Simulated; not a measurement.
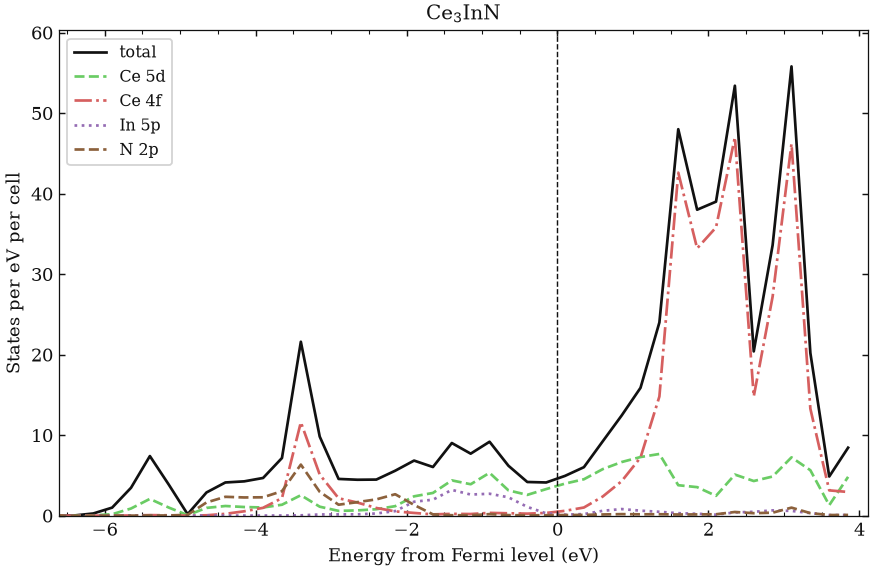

Density of states. Energies are counted from the Fermi level. The partial curves are projected on Löwdin-orthogonalised atomic shells.

The material is Ce₃InN, space group Pm-3m (No. 221), 10 atoms in the cell, a structure borrowed from another compound.

Level of theory: DFT with r2SCAN, PAW plane waves, U = 4.58 eV, J = 0.47 eV on Ce f, spin-polarised, 4×4×2 k mesh.

What is the density of states at the Fermi level?

It is a metal. The density of states at the Fermi level is about 4.5 per eV and cell (mean within 0.25 eV), or 0.45 per atom.

Which states dominate at the Fermi level?

By projected weight, the states within 0.3 eV of the Fermi level are Ce 5d (80 %).

The run may have settled in a state above the lowest, so this need not be the ground state. The structure was built from a prototype or by substitution, so it need not be a known phase. The cell is at 7 GPa in this functional.

Time and hardware: the run behind this (10 atoms in its input) took 3.2 min (wall time) on 2 threads (processor not recorded). The program was a development build.
